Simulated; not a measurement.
# Bond angles in 57SiO₂–36ZnO–7P₂O₅ (mol %) glass

A 57SiO₂–36ZnO–7P₂O₅ (mol %) glass at 2.98 g/cm³. 128 atoms were held at 4000 K as a melt, then quenched to 300 K at 25 K/ps, with the pair potential of Pedone and co-workers (2006). After that the atoms were relaxed with PBE in the fixed cell.

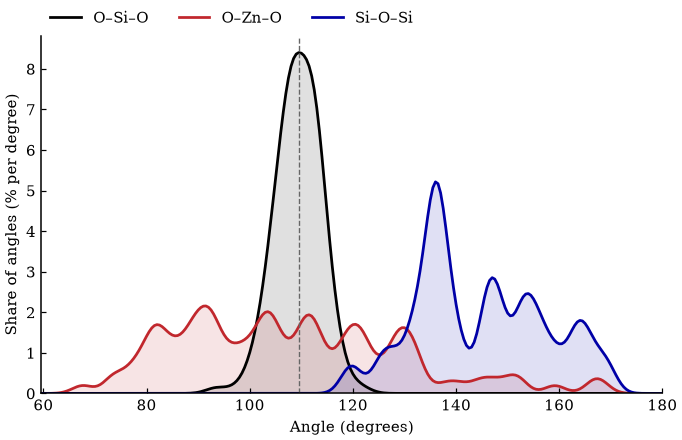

The O–Si–O angles average 109.4° with a standard deviation of 4.3°; every Si atom has four neighbours, and a regular tetrahedron has 109.5° (dashed). The O–Zn–O angles average 107.9° with a standard deviation of 21.6°; 12 of the 16 Zn atoms have four neighbours, 3 five and 1 three, counted to 2.8 Å. The Si–O–Si angles average 144.5° with a standard deviation of 12.6°. The curves are smoothed by 2°.

Values given without a source come from calculations.

Measured cost: 7.7 min on 4 threads of Arm Neoverse V2, shared host (relaxation of atoms, PBE, Zn16Si25P6O81, 128 atoms, k-mesh 1×1×1, cutoff 420 eV).
